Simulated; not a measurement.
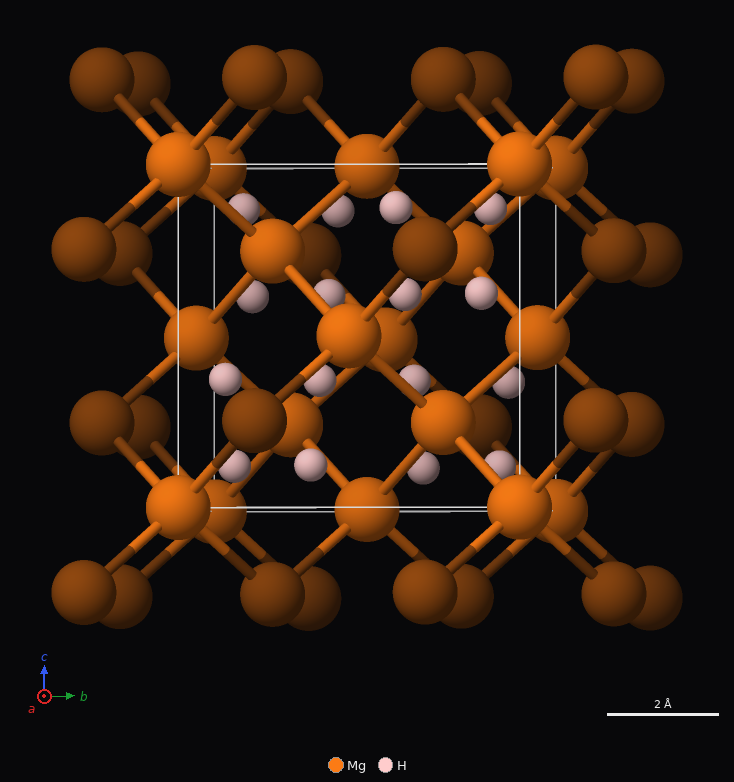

**Figure 1.** The structure as given in the input (ball-and-stick view of the cell 4 times as large as that of the calculation, set on its symmetry axes, seen at an oblique angle; neighbours outside the cell are drawn fainter).

**Run report: MgH2, single-point calculation**

- system: MgH2 (6 atoms in the cell)
- method: DFT PBE, scalar-relativistic, plane waves, PAW, no spin polarisation

The structure was made by swapping elements on the sites of another compound; it need not be a known phase. It belongs to a series of runs on one base structure; here: cubic Laves (C15) type (Fd-3m, No. 227).

### Input file
```yaml
crystal:
  lattice:
    - [0.0, 3.0975386469, 3.0975386469]
    - [3.0975386469, 0.0, 3.0975386469]
    - [3.0975386469, 3.0975386469, 0.0]
  atoms:
    - { symbol: Mg, position: [0.0, 0.0, 0.0] }
    - { symbol: Mg, position: [0.25, 0.25, 0.25] }
    - { symbol: H, position: [0.625, 0.625, 0.625] }
    - { symbol: H, position: [0.125, 0.625, 0.625] }
    - { symbol: H, position: [0.625, 0.625, 0.125] }
    - { symbol: H, position: [0.625, 0.125, 0.625] }
basis:
  ecutwfc: 420
kpoints:
  mp_grid: { grid: [6, 6, 6] }
hamiltonian:
  xc: pbe
scf:
  occupations: { method: gaussian, width: 0.1 }
  lower_state_search: "off"
output:
  forces: true
  stress: true
  eigenvalues: true
```

Hardware: 1 thread of Intel Xeon (Granite Rapids), 192 GiB of memory available, shared host.

Launched with:
```bash
dft run input.yaml --threads 1 --pin off --max-ram 2560MiB --backend cpu --events-out ev --progress --plain --runs-dir out
```

### The program's output
```
Engine: dft, x86_64-unknown-linux-gnu
Pseudopotentials: kind: paw
Pseudopotential: Mg, paw, valence charge 10, recommended cutoff 420 eV (normal), Mg.paw
Pseudopotential: H, paw, valence charge 1, recommended cutoff 420 eV (normal), H.paw
Functional definition: PBE
  parameter kappa = 0.804
  parameter beta = 0.06672455060314922
  exchange = pbe_x(kappa = kappa, mu = beta*pi^2/3)
  correlation = pbe_c(beta = beta)
Crystal: 6 atoms, lattice volume = 59.440 Å³
Basis set: ecut = 420 eV, 1211 PW (Γ), exchange–correlation on 60×60×60 points (8 copies of the dense FFT grid, shifted against one another)
Bands: 18, of which v1, the nominal top of the filled ones, is band 12 counted from 1 (11 counted from 0)
Symmetry: 48 space group operations
Space group: Fd-3m (ITA 227), of the structure as read, at distance tolerance 3.9e-5 Å
k-points: 16 of 216
Non-local potential: Mg, projectors of the file, l = 0: 3, l = 1: 2, l = 2: 1
Non-local potential: H, projectors of the file, l = 0: 2, l = 1: 1
PAW form: soft (Blöchl's): semilocal exchange-correlation on the pseudo side does not see the compensation charge
PAW one-centre angular grid: Mg, 110 points (default); XC on 64 Gauss nodes
PAW one-centre angular grid: H, 110 points (default); XC on 64 Gauss nodes
Initial density: superposition of atomic densities (neutral atoms: chi_scale 0, normalization atom), corrected by the library's trained network
Initial wavefunctions: pseudopotential atomic-orbital guess
Functional: x = pbe(κ = 0.804, μ = 0.2195149727645171), c = pbe(β = 0.06672455060314922)
SCF iter   1: F=—  HF=-3906.653606 eV  |F-HF|=—  |Δ(HF+E_count)|=         —  Δρ=8.02e-3  dr2=7.08e-2  ethr=1.77e-3  ⟨swp⟩=5.2  Hψ=1405  notcnv=0
preconditioner: auto → Kerker (q_TF=auto, 2.346 Å⁻¹)  [metal: Δε(μ)=0.053 eV  Ē_g=8.106 eV  σ=0.100 eV  W_gap=0.28  n_scr=14 (ndim 8)  ℏωp=13.6 eV  f_vac=0.000  D(μ)=0.99/eV (n_scr^D=0)]
SCF iter   2: F=—  HF=-3906.638146 eV  |F-HF|=—  |Δ(HF+E_count)|=   1.55e-2  Δρ=3.93e-3  dr2=2.15e-2  ethr=2.95e-4  ⟨swp⟩=1.9  Hψ=443  notcnv=0  defer=11
SCF iter   3: F=—  HF=-3906.631915 eV  |F-HF|=—  |Δ(HF+E_count)|=   6.23e-3  Δρ=1.08e-3  dr2=7.09e-4  ethr=8.96e-5  ⟨swp⟩=2.0  Hψ=357  notcnv=0  defer=11
SCF iter   4: F=—  HF=-3906.631797 eV  |F-HF|=—  |Δ(HF+E_count)|=   1.18e-4  Δρ=1.42e-4  dr2=8.12e-6  ethr=2.96e-6  ⟨swp⟩=1.4  Hψ=290  notcnv=0  defer=11
SCF iter   5: F=—  HF=-3906.631805 eV  |F-HF|=—  |Δ(HF+E_count)|=   7.94e-6  Δρ=5.82e-5  dr2=9.91e-7  ethr=3.38e-8  ⟨swp⟩=2.0  Hψ=455  notcnv=0  defer=11
SCF iter   6: F=—  HF=-3906.631805 eV  |F-HF|=—  |Δ(HF+E_count)|=   4.97e-7  Δρ=1.80e-5  dr2=1.08e-7  ethr=4.13e-9  ⟨swp⟩=2.0  Hψ=398  notcnv=0  defer=11
SCF iter   7: F=-3906.631805 eV  HF=-3906.631805 eV  |F-HF|=1.30e-9  |Δ(HF+E_count)|=   1.68e-7  Δρ=2.27e-6  dr2=2.93e-9  ethr=4.17e-10  ⟨swp⟩=7.9  Hψ=1101  notcnv=0
SCF 1 converged in 7 iterations: F = -3906.631805 eV  dr2 = 2.93e-9
  greatest PAW one-centre occupation: 1.000 electrons in one spin orbital (limit 2), on the Mg atom at site 1 (counted from 0), in its partial waves of l = 0
```

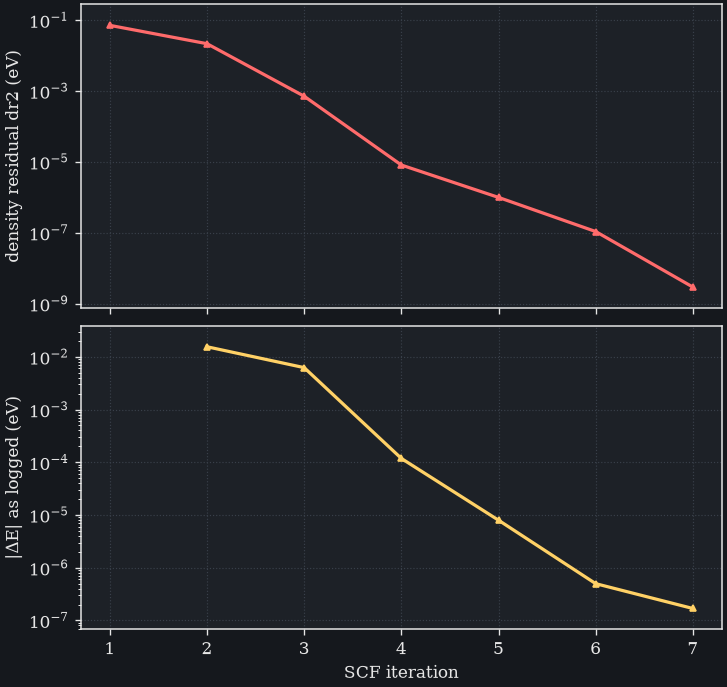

**Figure 2.** Convergence of the self-consistent field: density residual dr2 and size of the energy change against the SCF iteration. The residual falls at every step.

```
SCF converged after 7 iterations
Free energy (F): -3906.631805 eV
Harris-Foulkes:  -3906.631805 eV  (|F-HF|=1.30e-9)
Internal energy: -3906.625321 eV  (E = F + TS)
E sigma→0 (E₀):  -3906.628563 eV
Entropy (-TS):   -0.006483 eV (-1.081 meV/atom)
Fermi energy:    4.302944 eV
--- Per-component energies (eV) ---
  E_band       = -750.414684
  E_kinetic    = 197.547477
  E_local      = -3404.322025  (includes V_loc(G=0)·N_el)
  E_nonlocal   = 195.649809
  E_hartree    = 1218.441845
  E_xc         = -90.374349
  E_vxc        = -116.787010  (∫ρ·V_xc dr)
  E_paw        = -586.977677  (= ΣΔE_a)
  E_vpaw       = -59.382647  (= ΣTr[D̂ρ^β])
  E_aug_tail   = -0.003637  (compensation charges beyond the density's cutoff)
  E_ewald      = -1436.586765
  E_smearing   = -0.006483  (= −TS)
  E_closure    = 0.000000  (closes the sum)
  Σ components = -3906.631805   (vs F -3906.631805, Δ=0.00e0)
--- Forces (eV/Å), atoms counted from 1 ---
  atom   1  Mg    -0.00000000    -0.00000000    -0.00000000
  atom   2  Mg    -0.00000000    -0.00000000    -0.00000000
  atom   3  H      0.00000000    -0.00000000    -0.00000000
  atom   4  H      0.00000000    -0.00000000     0.00000000
  atom   5  H      0.00000000    -0.00000000     0.00000000
  atom   6  H      0.00000000    -0.00000000    -0.00000000
  max |Σ_I F_I| component: 4.63e-17 eV/Å
--- Stress (GPa, compression-positive) ---
       -5.550371      -0.000000       0.000000
       -0.000000      -5.550371      -0.000000
        0.000000      -0.000000      -5.550371
  P = ⅓ Tr σ = -5.5504 GPa (-55.504 kbar)
--- Band table (eV; the first three rows and the last of 16) ---
  k-point 0: bands = ["-72.3231", "-72.3031", "-39.0936", "-39.0936", "-39.0936", "-39.0406", "-39.0406", "-39.0406", "-4.3168", "4.3221", "4.3221", "4.3221", "7.2473", "8.3390", "8.3390", "8.3390", "9.8089", "9.8089"]
  k-point 1: bands = ["-72.3221", "-72.3040", "-39.0950", "-39.0950", "-39.0930", "-39.0415", "-39.0393", "-39.0393", "-4.0082", "2.9570", "4.1878", "4.1878", "6.3509", "8.2713", "8.2713", "9.0238", "9.2852", "9.2852"]
  k-point 2: bands = ["-72.3197", "-72.3064", "-39.0975", "-39.0975", "-39.0918", "-39.0433", "-39.0368", "-39.0368", "-3.1051", "0.6400", "3.9909", "3.9909", "6.0297", "7.2531", "7.2531", "8.2168", "10.8078", "10.8078"]
  k-point 15: bands = ["-72.3131", "-72.3131", "-39.1041", "-39.1041", "-39.0675", "-39.0675", "-39.0307", "-39.0307", "-0.5500", "-0.5500", "1.4526", "1.4526", "5.8695", "5.8695", "9.1639", "9.1639", "13.8488", "13.8488"]
```

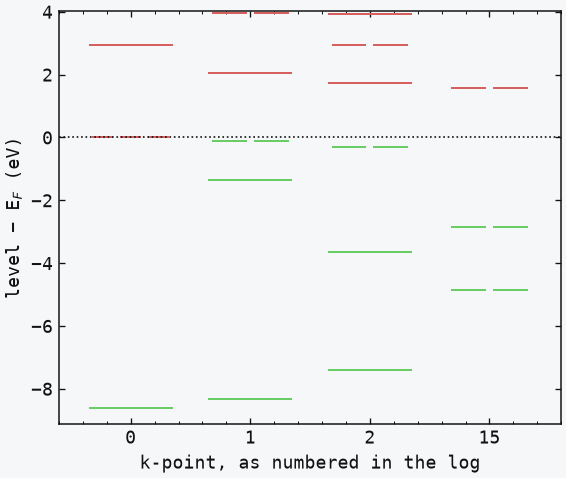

**Figure 3.** Kohn–Sham levels near the Fermi level (dotted) at the few k-points that the log prints; levels within 0.02 eV of each other stand side by side. The system is metallic on the full mesh.

### Summary

```tsv
quantity	value
outcome	converged
space group (tolerance 0.01 Å)	Fd-3m (227)
electrons treated	24
free energy	−3906.6318 eV
Fermi energy	4.303 eV
gap on the k-point mesh	none (metallic)
pressure	−5.55 GPa
largest force (length of the vector)	under 0.001 eV/Å
wall time	0.58 s
peak memory	0.33 GiB
```

### Notes

The cell is under a tension of 5.6 GPa at this level, so it is not at its equilibrium volume.
